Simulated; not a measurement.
## Y(0001): dipole of the cell against applied field, fitted and tested on a withheld row

System: Y(0001), 5 Y in the cell. Cell as run: a = 3.650, b = 3.650, c = 29.468 Å, angles 90.0, 90.0, 60.0°, 5 atoms. From the study “How Y(0001) screens a field”.

Method: plane-wave DFT, PBE, built-in PAW; screening of a field by a metal slab. The program's warnings: vacuum below Fermi and xc potential rough in thin density. The atoms are held at bulk positions with the tabulated experimental lattice constant.

Computed values, one withheld:

| applied field (V/Å) | dipole of the cell (e·Å) |
| --- | --- |
| -0.2 | -0.2161 |
| -0.1 | -0.1080 |
| -0.05 | -0.0540 |
| 0 | 0.0000 |
| 0.05 | 0.0540 |
| 0.1 | 0.1080 |
| 0.2 | 0.2161 |
| 0.4 | ? |

**Question.** Fit the rows given and predict the dipole of the cell at applied field = 0.4 V/Å.

**Law.** In a weak field the induced dipole is proportional to the field, so the points should lie on a straight line whose intercept is the permanent dipole. In symbols, p = c0 + c1 F, with dipole of the cell in e·Å.

**Fit.** Least squares on 7 rows: the means are -3.9651e-18 for F and -3.9651e-18 for the value; the sums about the means are Sxx = 0.105 and Sxy = 0.11344. So c1 = Sxy/Sxx = 1.08038 and c0 = -3.9651e-18 − c1 × (-3.9651e-18) = 0.

| applied field (V/Å) | computed | fit | computed − fit |
| --- | --- | --- | --- |
| -0.2 | -0.2161 | -0.21608 | -0.00002 |
| -0.1 | -0.1080 | -0.10804 | 0.00004 |
| -0.05 | -0.0540 | -0.05402 | 0.00002 |
| 0 | 0.0000 | 0.00000 | 0.00000 |
| 0.05 | 0.0540 | 0.05402 | -0.00002 |
| 0.1 | 0.1080 | 0.10804 | -0.00004 |
| 0.2 | 0.2161 | 0.21608 | 0.00002 |

The slope, 1.08 e Å²/V, is the response of the cell; times 14.40 eV Å it is a polarisability volume α of 15.6 Å³. Over the cell's area of 11.54 Å², 4πα/A = 16.9 Å, which in a slab model is d (1 − 1/ε).

**Prediction.** At applied field = 0.4 V/Å the law predicts 0.43215 e·Å. The computed value is 0.4331 e·Å, 0.00095 above the prediction (0.2 % of it). The row lies beyond the fitted rows, so this is an extrapolation. The miss is 36 times the rms residual of the fit, 0.00003.

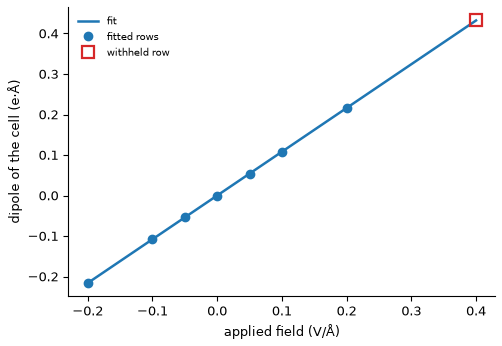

The rows, the fitted law and the withheld row.

Measured cost of this study's runs, whether or not they are used above (SCF, PBE, Y, 5 atoms, k-mesh 18×18×1, cutoff 420 eV): 8 runs, 35 to 49 s each, on 2 threads of Arm Neoverse V1, shared host.

[Hosts, paths, dates, database ids (printed as entryN), source tags and the programs' standing remarks are cut or masked in the printed files.]

[Maps of the electrostatic potential energy from the program leave out the sawtooth potential of an applied field or a dipole correction, so their vacuum need not be flat; planar profiles and work functions include it.]
